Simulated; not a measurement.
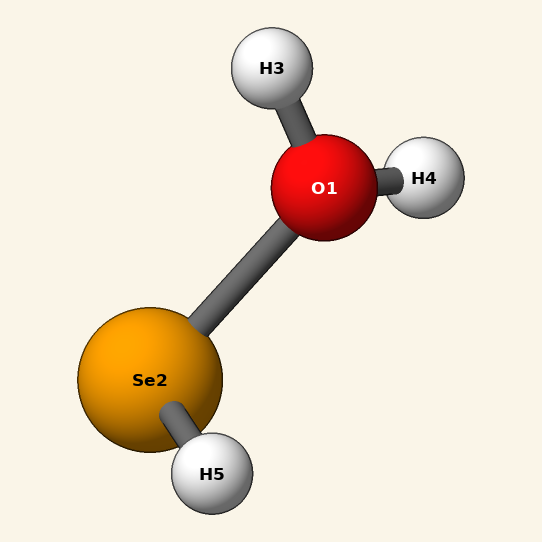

The questions are on Mulliken charges. State: charge +1, singlet. The geometry was computed by an optimisation with PBE0-D4/def2-TZVP. No frequency run is at hand to confirm it as a minimum. Properties computed with RKS PBE0-D4/def2-TZVP.

Which atom carries the highest charge (most positive or least negative)?

Answer. H3, H4 (0.44 e).

And the lowest?

Answer. O1 (−0.40 e).

List the Mulliken charges.

```json
{"atom": "O1", "value (e)": "−0.40"}
{"atom": "Se2", "value (e)": "0.29"}
{"atom": "H3", "value (e)": "0.44"}
{"atom": "H4", "value (e)": "0.44"}
{"atom": "H5", "value (e)": "0.23"}
```

Mulliken values depend strongly on the basis set and can even reverse the polarity of a bond.

Cost: the PBE0-D4/def2-TZVP relaxation behind this (5 atoms in its input) needed 9.5 s of wall time on 2 threads of Arm Neoverse V1. The host was shared with other jobs. The program was a development build.
